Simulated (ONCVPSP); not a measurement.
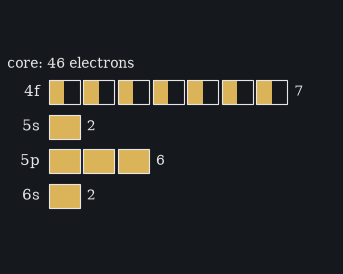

*The valence shells of the reference configuration: a box for each of the 2l + 1 orbitals, shaded by the share of the shell that is filled, with the electron count at the right.*

**Eu: pseudopotential generation**

Europium (Eu, Z = 63), core [Kr] 4d10, reference valence 4f7 5s2 5p6 6s2, valence charge 17. Level asked for: ONCV potential, PBE, fully relativistic, made with ONCVPSP 4.0.1.

### Input file
```
# ATOM AND REFERENCE CONFIGURATION
# atsym  z   nc   nv     iexc    psfile
  Eu 63.00    9    4        4      upf
#
#   n    l    f
    1    0    2.00
    2    0    2.00
    2    1    6.00
    3    0    2.00
    3    1    6.00
    3    2   10.00
    4    0    2.00
    4    1    6.00
    4    2   10.00
    4    3    7.00
    5    0    2.00
    5    1    6.00
    6    0    2.00
#
# PSEUDOPOTENTIAL AND OPTIMIZATION
# lmax
    3
#
#   l,   rc,      ep,       ncon, nbas, qcut
    0    2.20    0.00    4    8    6.40
    1    1.85    0.00    4    7    5.00
    2    2.20    0.13    4    8    3.90
    3    1.00    0.00    4    8   16.60
#
# LOCAL POTENTIAL
# lloc, lpopt,  rc(5),   dvloc0
    4    5    0.80    0.00
#
# VANDERBILT-KLEINMAN-BYLANDER PROJECTORs
# l, nproj, debl
    0    2    2.10
    1    2    2.30
    2    2    3.40
    3    1    0.50
#
# MODEL CORE CHARGE
# icmod, fcfact, rcfact
    0    0.00    0.00
#
# LOG DERIVATIVE ANALYSIS
# epsh1, epsh2, depsh
   -3.00    5.00    0.02
#
# OUTPUT GRID
# rlmax, drl
    6.00    0.01
#
# TEST CONFIGURATIONS
# ncnf
    4
# nvcnf
#   n    l    f
    4
    4    3    7.00
    5    0    2.00
    5    1    6.00
    6    0    1.00
#
    4
    4    3    7.00
    5    0    2.00
    5    1    6.00
    6    0    0.00
#
    4
    4    3    6.00
    5    0    2.00
    5    1    6.00
    6    0    0.00
#
    5
    4    3    7.00
    5    0    2.00
    5    1    6.00
    6    0    1.00
    5    2    1.00
#
```

Run as:
```bash
oncvpspr.x < Eu.dat > Eu.out
```

### Log (extracts)
```
ONCVPSP  (Optimized Norm-Conservinng Vanderbilt PSeudopotential)
relativistic version 4.0.1

ONCVPSP  (Optimized Norm-Conservinng Vanderbilt PSeudopotential)
relativistic version 4.0.1 03/01/2019

While it is not required under the terms of the GNU GPL, it is
suggested that you cite D. R. Hamann, Phys. Rev. B 88, 085117 (2013)
in any publication utilizing these pseudopotentials.

relatom: ldiracfb convergence ERROR n,l,kap,iter,ierr=   4   3  -4   4  -1
```

### What the run reported

```
quantity                      value
 outcome     refused by the program
hardware  1 CPU thread, shared host
```

### What went wrong

The generator stopped with the message “relatom: ldiracfb convergence ERROR n,l,kap,iter,ierr= 4 3 -4 4 -1”.

The ONCVPSP run behind this lasted 0.09 s of wall time on one thread (processor not recorded).
